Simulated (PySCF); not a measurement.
H₄OSi₂ (SMILES O[Si][SiH3])

```tsv
atom	x (Å)	y (Å)	z (Å)
Si	1.2551	1.0344	0.6950
Si	-0.8873	-0.0926	0.3163
O	2.1024	0.3456	-0.5713
H	-1.9790	0.8952	0.0250
H	-0.8135	-1.0425	-0.8512
H	-1.3158	-0.8842	1.5170
H	1.6686	-0.2898	-1.1535
```

Geometry: PBE0-D3(BJ)/def2-SVP.

Method: PySCF 2.14.0, PBE0/pcSseg-2, SCF density, gas phase, non-relativistic.

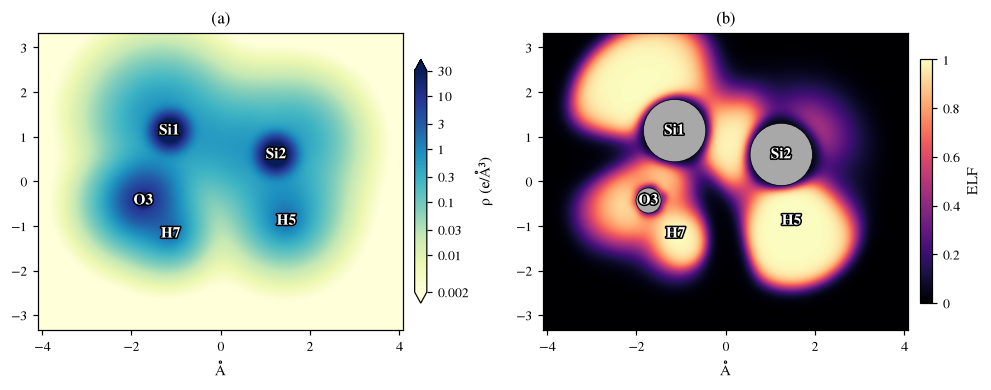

Figure 1. (a) total electron density; (b) electron localisation function on the plane of atoms Si1, Si2 and H5. Grey discs cover the atomic cores in the ELF map.

Question: Describe what can be read from this map.

Answer:
- Atoms in the plane: Si, O and H.
- Si–O (1.67 Å): ρ at the midpoint is about 1.1 e/Å³; the ELF peaks at about 0.85 between the atoms, as expected for a shared but strongly polarised pair.
- Si–Si (2.45 Å): ρ is about 0.57 e/Å³ halfway; the ELF peaks at about 1 between the atoms, as expected for a covalent bond.
- O–H (0.96 Å): the density is about 3.8 e/Å³ at the midpoint; the ELF climbs to about 1 towards the hydrogen, as it does in any bond to H (a covalent bond by its length).
- Si–H (1.51 Å): the density is about 0.77 e/Å³ at the midpoint; the ELF climbs to about 1 towards the hydrogen.
- The ELF also peaks beside O3 and Si1, away from the bonds: lone-pair regions.

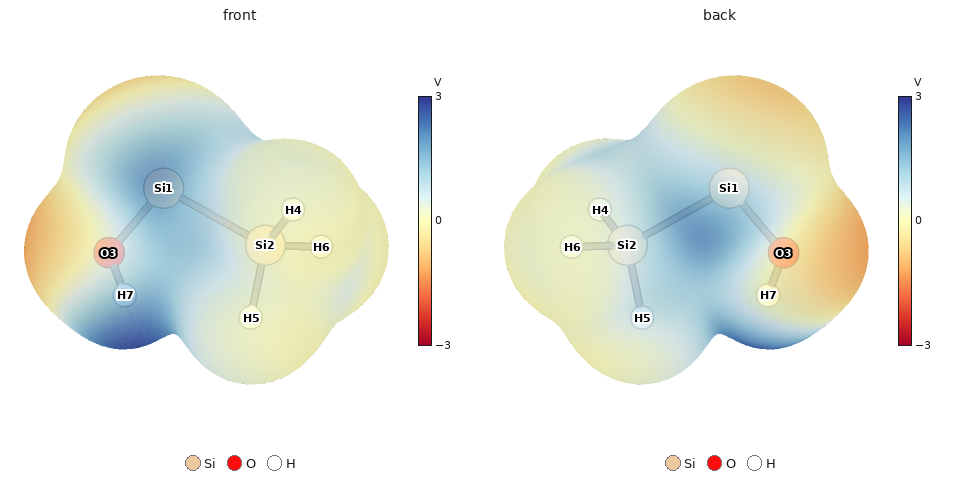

Figure 2. The electrostatic potential painted on the density surface at 0.002 e/bohr³, seen from the front and from behind; red is negative and blue positive.

Question: Which sites attract a positive test charge, and which a negative one?

Answer: A positive charge is drawn to the negative regions and a negative charge to the positive ones. The most negative region (about −1.2 V) lies over O3, the most positive (about +2.7 V) over H7. O3 is a likely acceptor of a hydrogen bond.

Question: What dipole moment does the calculation give?

Answer: Its dipole moment is 0.94 D.

Timing: the PBE0/pcSseg-2 NMR shielding run behind this (7 atoms in its input) took 25 s of wall time on one thread of Arm Neoverse N1, with a peak memory of 0.73 GiB. The host was shared, so the time is rough.
